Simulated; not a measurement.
# TiSi2: relaxing cell and atoms and elastic constants

The task, for TiSi2: 2 runs in a chain (relaxing cell and atoms and elastic constants).

Computed with an electronic-structure code (DFT PBEsol, scalar-relativistic, plane waves, PAW, unless a step's input says otherwise).

## 1. The structure to begin with

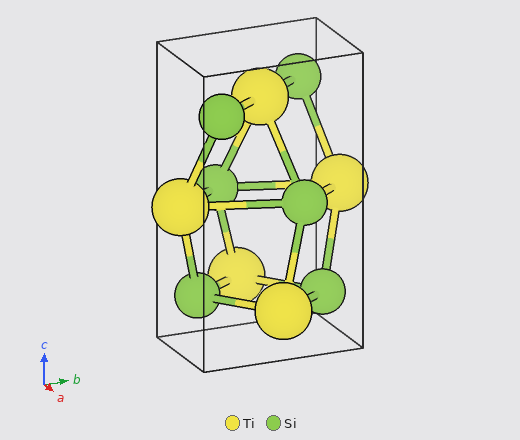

The starting structure, seen slightly off an axis (titanium yellow, silicon green). Atoms on the faces are drawn again on the opposite ones.

Coordinates:

```xyz
9
Lattice="4.7100 0.0000 0.0000 -2.3550 4.0790 0.0000 0.0000 0.0000 6.5300" Properties=species:S:1:pos:R:3 pbc="T T T"
Ti    2.3550    0.0000    3.2650
Ti    1.1775    2.0395    5.4417
Ti   -1.1775    2.0395    1.0883
Si    0.0000    1.3045    3.2650
Si    3.5803    0.6522    5.4417
Si    1.2253    3.4268    1.0883
Si    2.3550    2.7745    3.2650
Si   -1.2253    3.4268    5.4417
Si    1.1297    0.6522    1.0883
```

## 2. Relaxing cell and atoms: TiSi2, no spin

The input, input.yaml:

```yaml
crystal:
  lattice:
    - [4.71, 0.0, 0.0]
    - [-2.355, 4.0789796518, 0.0]
    - [0.0, 0.0, 6.53]
  atoms:
    - { symbol: Ti, position: [0.5, 0.0, 0.5] }
    - { symbol: Ti, position: [0.5, 0.5, 0.8333333333] }
    - { symbol: Ti, position: [0.0, 0.5, 0.1666666667] }
    - { symbol: Si, position: [0.1599, 0.3198, 0.5] }
    - { symbol: Si, position: [0.8401, 0.1599, 0.8333333333] }
    - { symbol: Si, position: [0.6802, 0.8401, 0.1666666667] }
    - { symbol: Si, position: [0.8401, 0.6802, 0.5] }
    - { symbol: Si, position: [0.1599, 0.8401, 0.8333333333] }
    - { symbol: Si, position: [0.3198, 0.1599, 0.1666666667] }
scf:
  occupations: { method: gaussian, width: 0.1 }
output:
  forces: true
  stress: true
  eigenvalues: true
hamiltonian:
  xc: pbesol
kpoints:
  mp_grid: { grid: [10, 10, 7] }
relax:
  f_tol: 0.005
  max_steps: 80
  cell: { stress_tol: 0.03 }
```

On the command line:

```bash
dft run input.yaml --threads 12 --pin off --max-ram 30720MiB --backend cpu --events-out ev --progress --plain --runs-dir out
```

What it wrote:

```text
Warning: RAYON_NUM_THREADS=12 ignored (pool sized by the plan → 12); use --threads N
Engine: dft, x86_64-unknown-linux-gnu
Pseudopotentials: kind: paw
Pseudopotential: Ti, paw, valence charge 12, recommended cutoff 420 eV (normal), Ti.paw
Pseudopotential: Si, paw, valence charge 4, recommended cutoff 420 eV (normal), Si.paw
Functional definition: PBEsol
  exchange = pbesol_x
  correlation = pbesol_c
Crystal: 9 atoms, lattice volume = 125.454 Å³
Basis set: ecut = 420 eV, 2451 PW (Γ), exchange–correlation on 64×64×90 points (8 copies of the dense FFT grid, shifted against one another)
Bands: 39, of which v1, the nominal top of the filled ones, is band 30 counted from 1 (29 counted from 0)
Symmetry: 12 space group operations
Space group: P6222 (ITA 180), of the structure as read, at distance tolerance 5.0e-5 Å
k-points: 56 of 700 (time reversal used)
Non-local potential: Ti, projectors of the file, l = 0: 3, l = 1: 2, l = 2: 3, l = 3: 1
Non-local potential: Si, projectors of the file, l = 0: 2, l = 1: 2, l = 2: 2
PAW form: soft (Blöchl's): semilocal exchange-correlation on the pseudo side does not see the compensation charge
PAW frozen core: Ti, regenerated for the run's functional, and the local potential with it (the file was generated under x = pbe(κ = 0.804, μ = 0.2195149727645171), c = pbe(β = 0.06672455060314922))
PAW frozen core: Si, regenerated for the run's functional, and the local potential with it (the file was generated under x = pbe(κ = 0.804, μ = 0.2195149727645171), c = pbe(β = 0.06672455060314922))
PAW one-centre angular grid: Ti, 590 points (default); XC on 64 Gauss nodes
PAW one-centre angular grid: Si, 110 points (default); XC on 64 Gauss nodes
Initial density: superposition of atomic densities (neutral atoms: chi_scale 0, normalization atom), corrected by the library's trained network
Initial wavefunctions: pseudopotential atomic-orbital guess
Functional: x = pbesol(κ = 0.804, μ = 0.12345679012345678), c = pbesol(β = 0.046)
SCF iter   1: F=—  HF=-11156.536997 eV  |F-HF|=—  |Δ(HF+E_count)|=         —  Δρ=4.22e-3  dr2=1.28e-2  ethr=1.77e-3  ⟨swp⟩=6.4  Hψ=9992  notcnv=0  defer=6
preconditioner: auto → Kerker (q_TF=auto, 2.413 Å⁻¹)  [metal: Δε(μ)=0.012 eV  Ē_g=6.379 eV  σ=0.100 eV  W_gap=0.07  n_scr=22 (ndim 8)  ℏωp=19.9 eV  f_vac=0.000  D(μ)=4.36/eV (n_scr^D=34)]
SCF iter   2: F=—  HF=-11156.534087 eV  |F-HF|=—  |Δ(HF+E_count)|=   2.91e-3  Δρ=2.07e-3  dr2=3.26e-3  ethr=2.14e-5  ⟨swp⟩=3.0  Hψ=4342  notcnv=0  defer=17
SCF iter   3: F=—  HF=-11156.533724 eV  |F-HF|=—  |Δ(HF+E_count)|=   3.64e-4  Δρ=5.03e-4  dr2=3.35e-4  ethr=5.44e-6  ⟨swp⟩=3.0  Hψ=3829  notcnv=0  defer=17
SCF iter   4: F=—  HF=-11156.533669 eV  |F-HF|=—  |Δ(HF+E_count)|=   5.53e-5  Δρ=6.10e-5  dr2=4.55e-6  ethr=5.58e-7  ⟨swp⟩=2.0  Hψ=2945  notcnv=0  defer=17
SCF iter   5: F=—  HF=-11156.533699 eV  |F-HF|=—  |Δ(HF+E_count)|=   3.08e-5  Δρ=1.61e-5  dr2=2.32e-7  ethr=7.59e-9  ⟨swp⟩=2.2  Hψ=3234  notcnv=0  defer=17
SCF iter   6: F=-11156.533699 eV  HF=-11156.533699 eV  |F-HF|=9.68e-10  |Δ(HF+E_count)|=   1.12e-8  Δρ=1.90e-6  dr2=3.67e-9  ethr=1.67e-10  ⟨swp⟩=9.6  Hψ=9167  notcnv=0
SCF 1 converged in 6 iterations: F = -11156.533699 eV  dr2 = 3.67e-9
relax step   1: F+E_penalty+E_count = -11156.53369940 eV  Δ(F+E_penalty+E_count) = +0.000e0 eV  max|allowed force component| = 2.329e-1 eV/Å  Δτ_max = 0.0000 Å  P = -1.105 GPa  Ω = 125.454 Å³  (6 SCF iters, dr2 threshold 1.00e-7 eV, accepted)
Crystal: 9 atoms, lattice volume = 123.904 Å³
Initial density: handed on by an earlier stage of this run
Initial wavefunctions: those handed on with the density
iter 1 solved again at ethr=1.35e-5 eV; its pass at ethr=3.10e-3 eV (dr2=8.09e-3 eV) is discarded
SCF iter   1: F=—  HF=-11156.558909 eV  |F-HF|=—  |Δ(HF+E_count)|=         —  Δρ=2.02e-3  dr2=8.21e-3  ethr=1.35e-5  ⟨swp⟩=1.2  Hψ=10443  notcnv=0
preconditioner: auto → Kerker (q_TF=auto, 2.418 Å⁻¹)  [metal: Δε(μ)=0.008 eV  Ē_g=6.406 eV  σ=0.100 eV  W_gap=0.04  n_scr=22 (ndim 8)  ℏωp=20.0 eV  f_vac=0.000  D(μ)=4.10/eV (n_scr^D=22)]
SCF iter   2: F=—  HF=-11156.557411 eV  |F-HF|=—  |Δ(HF+E_count)|=   1.50e-3  Δρ=1.07e-3  dr2=2.44e-3  ethr=1.35e-5  ⟨swp⟩=1.0  Hψ=2185  notcnv=0
SCF iter   3: F=—  HF=-11156.556691 eV  |F-HF|=—  |Δ(HF+E_count)|=   7.20e-4  Δρ=1.98e-4  dr2=8.08e-5  ethr=4.07e-6  ⟨swp⟩=2.1  Hψ=2941  notcnv=0
SCF iter   4: F=—  HF=-11156.556665 eV  |F-HF|=—  |Δ(HF+E_count)|=   2.63e-5  Δρ=5.44e-5  dr2=3.41e-6  ethr=1.35e-7  ⟨swp⟩=2.1  Hψ=3125  notcnv=0
iter 5 did not close the SCF: its close was put off for the readings that it lacked (scf_convergence_deferred on its scf_iter line)
SCF iter   5: F=-11156.556664 eV  HF=-11156.556664 eV  |F-HF|=1.94e-8  |Δ(HF+E_count)|=   5.08e-7  Δρ=1.07e-5  dr2=9.32e-8  ethr=5.69e-9  ⟨swp⟩=2.6  Hψ=3336  notcnv=0
SCF iter   6: F=-11156.556664 eV  HF=-11156.556664 eV  |F-HF|=2.74e-9  |Δ(HF+E_count)|=   1.10e-8  Δρ=1.91e-6  dr2=4.63e-9  ethr=1.55e-10  ⟨swp⟩=3.5  Hψ=7368  notcnv=0
SCF 2 converged in 6 iterations: F = -11156.556664 eV  dr2 = 4.63e-9
relax step   2: F+E_penalty+E_count = -11156.55666399 eV  Δ(F+E_penalty+E_count) = -2.296e-2 eV  max|allowed force component| = 5.621e-2 eV/Å  Δτ_max = 0.0185 Å  P = +0.502 GPa  Ω = 123.904 Å³  energy of the carried Pulay correction = +2.858e-4 eV  (6 SCF iters, dr2 threshold 9.00e-7 eV, accepted)
Crystal: 9 atoms, lattice volume = 124.286 Å³
iter 1 solved again at ethr=5.99e-7 eV; its pass at ethr=3.10e-3 eV (dr2=3.59e-4 eV) is discarded
SCF iter   1: F=—  HF=-11156.558948 eV  |F-HF|=—  |Δ(HF+E_count)|=         —  Δρ=4.87e-4  dr2=4.29e-4  ethr=5.99e-7  ⟨swp⟩=2.0  Hψ=10206  notcnv=0
preconditioner: auto → Kerker (q_TF=auto, 2.416 Å⁻¹)  [metal: Δε(μ)=0.003 eV  Ē_g=6.401 eV  σ=0.100 eV  W_gap=0.02  n_scr=22 (ndim 8)  ℏωp=20.0 eV  f_vac=0.000  D(μ)=4.14/eV (n_scr^D=22)]
SCF iter   2: F=—  HF=-11156.558848 eV  |F-HF|=—  |Δ(HF+E_count)|=   1.00e-4  Δρ=2.76e-4  dr2=1.47e-4  ethr=5.99e-7  ⟨swp⟩=1.0  Hψ=2184  notcnv=0
SCF iter   3: F=—  HF=-11156.558797 eV  |F-HF|=—  |Δ(HF+E_count)|=   5.07e-5  Δρ=3.77e-5  dr2=2.37e-6  ethr=2.46e-7  ⟨swp⟩=2.0  Hψ=3005  notcnv=0
iter 4 did not close the SCF: its close was put off for the readings that it lacked (scf_convergence_deferred on its scf_iter line)
SCF iter   4: F=-11156.558796 eV  HF=-11156.558796 eV  |F-HF|=7.09e-8  |Δ(HF+E_count)|=   6.84e-7  Δρ=1.07e-5  dr2=1.25e-7  ethr=3.95e-9  ⟨swp⟩=2.0  Hψ=3134  notcnv=0
iter 5 did not close the SCF: its close was put off for the readings that it lacked (scf_convergence_deferred on its scf_iter line)
SCF iter   5: F=-11156.558796 eV  HF=-11156.558796 eV  |F-HF|=4.59e-9  |Δ(HF+E_count)|=   1.96e-8  Δρ=3.37e-6  dr2=1.10e-8  ethr=2.08e-10  ⟨swp⟩=2.7  Hψ=3694  notcnv=0
SCF iter   6: F=-11156.558796 eV  HF=-11156.558796 eV  |F-HF|=1.75e-10  |Δ(HF+E_count)|=   2.02e-9  Δρ=4.85e-7  dr2=3.33e-10  ethr=1.83e-11  ⟨swp⟩=1.5  Hψ=5686  notcnv=0
SCF 3 converged in 6 iterations: F = -11156.558796 eV  dr2 = 3.33e-10
relax step   3: F+E_penalty+E_count = -11156.55879617 eV  Δ(F+E_penalty+E_count) = -2.132e-3 eV  max|allowed force component| = 1.252e-2 eV/Å  Δτ_max = 0.0038 Å  P = +0.041 GPa  Ω = 124.286 Å³  energy of the carried Pulay correction = +2.151e-4 eV  (6 SCF iters, dr2 threshold 9.00e-7 eV, accepted)
Crystal: 9 atoms, lattice volume = 124.318 Å³
iter 1 solved again at ethr=3.97e-8 eV; its pass at ethr=3.10e-3 eV (dr2=2.38e-5 eV) is discarded
SCF iter   1: F=—  HF=-11156.558859 eV  |F-HF|=—  |Δ(HF+E_count)|=         —  Δρ=1.05e-4  dr2=2.64e-5  ethr=3.97e-8  ⟨swp⟩=2.5  Hψ=9312  notcnv=0
preconditioner: auto → Kerker (q_TF=auto, 2.416 Å⁻¹)  [metal: Δε(μ)=0.005 eV  Ē_g=6.401 eV  σ=0.100 eV  W_gap=0.03  n_scr=22 (ndim 8)  ℏωp=20.0 eV  f_vac=0.000  D(μ)=4.15/eV (n_scr^D=22)]
SCF iter   2: F=—  HF=-11156.558850 eV  |F-HF|=—  |Δ(HF+E_count)|=   8.63e-6  Δρ=5.88e-5  dr2=8.71e-6  ethr=3.97e-8  ⟨swp⟩=1.1  Hψ=2188  notcnv=0
SCF iter   3: F=—  HF=-11156.558847 eV  |F-HF|=—  |Δ(HF+E_count)|=   2.55e-6  Δρ=1.06e-5  dr2=2.26e-7  ethr=1.45e-8  ⟨swp⟩=2.1  Hψ=3038  notcnv=0
iter 4 did not close the SCF: its close was put off for the readings that it lacked (scf_convergence_deferred on its scf_iter line)
SCF iter   4: F=-11156.558847 eV  HF=-11156.558847 eV  |F-HF|=4.87e-9  |Δ(HF+E_count)|=   6.03e-8  Δρ=3.14e-6  dr2=1.06e-8  ethr=3.77e-10  ⟨swp⟩=2.0  Hψ=3123  notcnv=0
iter 5 did not close the SCF: its close was put off for the readings that it lacked (scf_convergence_deferred on its scf_iter line)
SCF iter   5: F=-11156.558847 eV  HF=-11156.558847 eV  |F-HF|=1.58e-10  |Δ(HF+E_count)|=   1.57e-9  Δρ=7.11e-7  dr2=4.54e-10  ethr=1.77e-11  ⟨swp⟩=2.1  Hψ=3048  notcnv=0
SCF iter   6: F=-11156.558847 eV  HF=-11156.558847 eV  |F-HF|=7.28e-12  |Δ(HF+E_count)|=  9.28e-11  Δρ=1.02e-7  dr2=1.53e-11  ethr=1.00e-12  ⟨swp⟩=1.6  Hψ=5461  notcnv=0
SCF 4 converged in 6 iterations: F = -11156.558847 eV  dr2 = 1.53e-11
relax step   4: F+E_penalty+E_count = -11156.55884739 eV  Δ(F+E_penalty+E_count) = -5.122e-5 eV  max|allowed force component| = 1.205e-4 eV/Å  Δτ_max = 0.0012 Å  P = +0.001 GPa  Ω = 124.318 Å³  energy of the carried Pulay correction = +2.092e-4 eV  (6 SCF iters, dr2 threshold 1.50e-8 eV, accepted)
Initial wavefunctions: pseudopotential atomic-orbital guess (no wavefunctions were taken with the density)
iter 1 solved again at ethr=1.98e-7 eV; its pass at ethr=3.10e-3 eV (dr2=1.19e-4 eV) is discarded
SCF iter   1: F=—  HF=-11156.558641 eV  |F-HF|=—  |Δ(HF+E_count)|=         —  Δρ=7.68e-6  dr2=7.84e-9  ethr=1.98e-7  ⟨swp⟩=3.0  Hψ=14790  notcnv=0
eigensolver tolerance schedule: the retry pair's looser diagonalisation over-reported the residual by 15123.83 of it (diagonalisation noise at 26.71 of the residual, at the tolerance the schedule requests for it); recorded, not acted on — ethr = c·dr2/N_el stays at c = 1.0e-1
SCF iter   2: F=—  HF=-11156.558640 eV  |F-HF|=—  |Δ(HF+E_count)|=   1.07e-6  Δρ=4.14e-6  dr2=4.07e-9  ethr=1.31e-11  ⟨swp⟩=3.0  Hψ=4525  notcnv=0
SCF iter   3: F=—  HF=-11156.558640 eV  |F-HF|=—  |Δ(HF+E_count)|=   5.29e-9  Δρ=1.25e-6  dr2=2.86e-10  ethr=6.79e-12  ⟨swp⟩=2.3  Hψ=2683  notcnv=0
iter 4 did not close the SCF: its close was put off for the readings that it lacked (scf_convergence_deferred on its scf_iter line)
SCF iter   4: F=-11156.558640 eV  HF=-11156.558640 eV  |F-HF|=0.00e0  |Δ(HF+E_count)|=  5.20e-10  Δρ=9.45e-8  dr2=7.25e-12  ethr=1.00e-12  ⟨swp⟩=1.0  Hψ=2184  notcnv=0
iter 5 did not close the SCF: its close was put off for the readings that it lacked (scf_convergence_deferred on its scf_iter line)
SCF iter   5: F=-11156.558640 eV  HF=-11156.558640 eV  |F-HF|=3.64e-12  |Δ(HF+E_count)|=  5.46e-12  Δρ=2.67e-8  dr2=7.26e-13  ethr=1.00e-12  ⟨swp⟩=1.0  Hψ=2184  notcnv=0
iter 6 did not close the SCF: its close was put off for the readings that it lacked (scf_convergence_deferred on its scf_iter line)
SCF iter   6: F=-11156.558640 eV  HF=-11156.558640 eV  |F-HF|=3.64e-12  |Δ(HF+E_count)|=  5.46e-12  Δρ=6.04e-9  dr2=4.09e-14  ethr=1.00e-12  ⟨swp⟩=1.0  Hψ=2184  notcnv=0
iter 7 did not close the SCF: its close was put off for the readings that it lacked (scf_convergence_deferred on its scf_iter line)
SCF iter   7: F=-11156.558640 eV  HF=-11156.558640 eV  |F-HF|=0.00e0  |Δ(HF+E_count)|=  3.64e-12  Δρ=2.08e-9  dr2=4.15e-15  ethr=1.00e-12  ⟨swp⟩=1.0  Hψ=2184  notcnv=0
SCF iter   8: F=-11156.558640 eV  HF=-11156.558640 eV  |F-HF|=0.00e0  |Δ(HF+E_count)|=    0.00e0  Δρ=8.64e-10  dr2=8.49e-16  ethr=1.00e-12  ⟨swp⟩=1.6  Hψ=4972  notcnv=0
SCF 5 converged in 8 iterations: F = -11156.558640 eV  dr2 = 8.49e-16
relax step   5: F+E_penalty+E_count = -11156.55863971 eV  Δ(F+E_penalty+E_count) = +2.077e-4 eV  max|allowed force component| = 1.059e-4 eV/Å  Δτ_max = 0.0000 Å  P = -0.002 GPa  Ω = 124.318 Å³  stress off target by 6.28e-3 GPa  SCF on the basis re-selected at this cell (its energy is not comparable with the rows above)  (8 SCF iters)
basis re-selected at this cell: Δ(F+E_penalty+E_count) = +2.077e-4 eV, ΔP = -0.003 GPa vs the last step (what re-selecting the basis moved, of the pressure what is left beyond the Pulay correction that the steps carried, after the strain that the cell walked since its last selection, with what the two solves' SCF thresholds leave and, on support functions, any second-order correction that the steps lacked; it is no measure of the basis error at this ecutwfc). This SCF's stress stands 6.28e-3 GPa from its target on what of the cell is left free (relax.cell.stress_tol is 3.00e-2 GPa) and its largest allowed force component is 1.06e-4 eV/Å (relax.f_tol is 5.00e-3 eV/Å): within both
SCF converged after 8 iterations
Free energy (F): -11156.558640 eV
Harris-Foulkes:  -11156.558640 eV  (|F-HF|=0.00e0)
Internal energy: -11156.537869 eV  (E = F + TS)
E sigma→0 (E₀):  -11156.548254 eV
Entropy (-TS):   -0.020771 eV (-2.308 meV/atom)
Fermi energy:    12.568240 eV
--- Per-component energies (eV) ---
  E_band       = -312.230279
  E_kinetic    = 1081.296906
  E_local      = -3009.556843  (includes V_loc(G=0)·N_el)
  E_nonlocal   = 179.546424
  E_hartree    = 1313.265639
  E_xc         = -631.844839
  E_vxc        = -663.496870  (∫ρ·V_xc dr)
  E_paw        = -6060.785060  (= ΣΔE_a)
  E_vpaw       = -526.551550  (= ΣTr[D̂ρ^β])
  E_aug_tail   = 0.000376  (compensation charges beyond the density's cutoff)
  E_ewald      = -4029.067991
  E_core_change = 0.607517  (= ΣΔE_core)
  E_smearing   = -0.020771  (= −TS)
  E_closure    = 0.000000  (closes the sum)
  Σ components = -11156.558640   (vs F -11156.558640, Δ=0.00e0)
--- Forces (eV/Å), atoms counted from 1 ---
  atom   1  Ti    -0.00000000    -0.00000000    -0.00000000
  atom   2  Ti     0.00000000     0.00000000    -0.00000000
  atom   3  Ti     0.00000000    -0.00000000     0.00000000
  atom   4  Si     0.00000000     0.00010594    -0.00000000
  atom   5  Si    -0.00009175     0.00005297     0.00000000
  atom   6  Si    -0.00009175    -0.00005297    -0.00000000
  atom   7  Si    -0.00000000    -0.00010594     0.00000000
  atom   8  Si     0.00009175    -0.00005297    -0.00000000
  atom   9  Si     0.00009175     0.00005297     0.00000000
  max |Σ_I F_I| component: 2.17e-16 eV/Å
--- Stress (GPa, compression-positive) ---
       -0.000499       0.000000      -0.000000
        0.000000      -0.000499       0.000000
       -0.000000       0.000000      -0.006281
  P = ⅓ Tr σ = -0.0024 GPa (-0.024 kbar)
--- Band table (eV; the first three rows and the last of 56) ---
  k-point 0: bands = ["-43.3002", "-43.2784", "-43.2784", "-19.7722", "-19.7710", "-19.7710", "-19.7410", "-19.7410", "-19.6820", "-19.6683", "-19.6683", "-19.6663", "0.0836", "3.2339", "3.2339", "7.3007", "7.7079", "7.7079", "8.1127", "8.1127", "9.2591", "9.7866", "9.7866", "10.1228", "10.9834", "11.1180", "11.1180", "11.1697", "11.1697", "11.6482", "11.6482", "11.6745", "14.0594", "15.8964", "16.0575", "16.0575", "16.1739", "16.2047", "16.4286"]
  k-point 1: bands = ["-43.2995", "-43.2824", "-43.2751", "-19.7856", "-19.7701", "-19.7531", "-19.7440", "-19.7390", "-19.6829", "-19.6788", "-19.6697", "-19.6581", "0.1555", "2.4721", "4.0453", "7.3587", "7.5236", "7.9296", "8.0308", "8.2824", "9.0696", "9.1721", "9.7226", "9.9704", "11.0530", "11.1498", "11.2278", "11.2420", "11.5493", "11.6619", "11.7653", "11.7685", "14.2041", "15.9626", "16.0293", "16.0811", "16.1439", "16.1881", "16.2384"]
  k-point 2: bands = ["-43.2976", "-43.2867", "-43.2727", "-19.7958", "-19.7641", "-19.7466", "-19.7404", "-19.7332", "-19.6865", "-19.6851", "-19.6794", "-19.6502", "0.3693", "1.7857", "4.8691", "7.3909", "7.5248", "7.9549", "8.0309", "8.1753", "8.7747", "8.9614", "9.3229", "9.6213", "11.1566", "11.1916", "11.3035", "11.3258", "11.5002", "11.6313", "11.8795", "12.8313", "14.4556", "15.9730", "15.9835", "15.9861", "16.1480", "16.2212", "16.2318"]
  k-point 55: bands = ["-43.2924", "-43.2836", "-43.2804", "-19.7998", "-19.7903", "-19.7799", "-19.7308", "-19.7195", "-19.6990", "-19.6733", "-19.6612", "-19.6498", "2.5643", "2.9574", "3.2947", "4.2930", "4.7625", "6.0423", "8.1703", "8.6583", "9.1738", "9.7117", "10.6138", "10.7411", "11.0104", "11.1453", "11.2904", "11.3952", "12.8553", "13.1306", "13.4049", "13.5671", "14.1922", "14.9866", "15.1633", "15.3649", "15.7239", "15.8472", "15.8718"]
--- Relaxed structure (4 steps of the walk, 4 accepted, 1 SCFs on fresh bases) ---
  F+E_penalty+E_count = -11156.55863971 eV   max|allowed force component| = 1.059e-4 eV/Å   (the final SCF, on the basis selected at the relaxed cell)
  cell:  # Å, volume = 124.3176 Å³
    - [4.683640405427599, -4.5904844570241445e-33, 1.0872200029794026e-33]
    - [-2.3418202027137993, 4.056151573291548, -2.6206640081378156e-19]
    - [1.6748163763805144e-33, -4.1953962593405813e-19, 6.5438719932641725]
  atoms:
    - { symbol: Ti, position: [0.5, -4.7253742195225345e-20, 0.5000000000000001] }
    - { symbol: Ti, position: [0.5, 0.5, 0.8333333333333336] }
    - { symbol: Ti, position: [8.619410508403019e-21, 0.5, 0.16666666666666674] }
    - { symbol: Si, position: [0.16278080427240263, 0.32556160854480526, 0.5000000000000001] }
    - { symbol: Si, position: [0.8372191957275974, 0.16278080427240263, 0.8333333333333336] }
    - { symbol: Si, position: [0.6744383914551946, 0.8372191957275972, 0.16666666666666674] }
    - { symbol: Si, position: [0.8372191957275973, 0.6744383914551948, 0.5000000000000001] }
    - { symbol: Si, position: [0.16278080427240266, 0.8372191957275972, 0.8333333333333336] }
    - { symbol: Si, position: [0.3255616085448053, 0.16278080427240263, 0.16666666666666674] }
```

Wall time 49 s (12 threads of Intel Xeon at 2.50GHz (Skylake/Cascade Lake), shared host); peak memory 0.87 GiB.

Relaxation path:

```csv
step,energy from step 1 (eV/cell),largest force component (eV/Å),pressure (GPa),volume (Å³)
1,0.0000,0.2329,-1.10,125.45
2,-0.0230,0.0562,0.50,123.90
3,-0.0251,0.0125,0.04,124.29
4,-0.0251,0.0001,0.00,124.32
5,-0.0249,0.0001,0.00,124.32
```

Step 1 is the start. Step 5 repeats the geometry before it on a plane-wave basis chosen anew for that cell, so its energy need not be comparable with the rows above.

|  | before | after | change |
| --- | --- | --- | --- |
| a (Å) | 4.710 | 4.684 | -0.6 % |
| b (Å) | 4.710 | 4.684 | -0.6 % |
| c (Å) | 6.530 | 6.544 | +0.2 % |
| volume (Å³/atom) | 13.94 | 13.81 | -0.9 % |
| shortest distance (Å) | 2.538 | 2.550 | +0.5 % |
| space group (0.01 Å) | P6_222 | P6_222 | same |

Forces and stress were held to the start's 12 operations: a distortion of lower symmetry was not tested.

(Part 1 of 2 ends here.)
